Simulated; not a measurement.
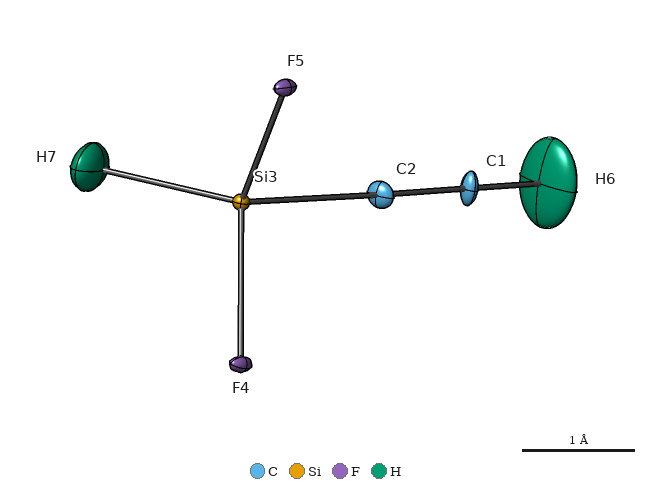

Displacement ellipsoids at the 50 % level, from the internal vibrations of the free molecule (harmonic, no overall translation or rotation; no half-axis is drawn under 0.075 Å). Vibrations computed with RKS PBE0-D4/def2-TZVP. Temperature: 298 K.

List U_eq and the three principal root-mean-square amplitudes for each kind of atom.

| atom | U_eq (Å²) | rms amplitudes (Å) |
| --- | --- | --- |
| C1 | 0.0057 | 0.038, 0.072, 0.102 |
| C2 | 0.0053 | 0.040, 0.079, 0.090 |
| Si3 | 0.0013 | 0.028, 0.036, 0.041 |
| F4, F5 | 0.0032 | 0.025, 0.041, 0.085 |
| H6 | 0.0425 | 0.080, 0.226, 0.264 |
| H7 | 0.0198 | 0.091, 0.143, 0.175 |

Timing: the PBE0-D4/def2-TZVP vibrational analysis behind this (7 atoms in its input) took 67 s (wall time) on 2 threads (processor not recorded). The program was a development build.
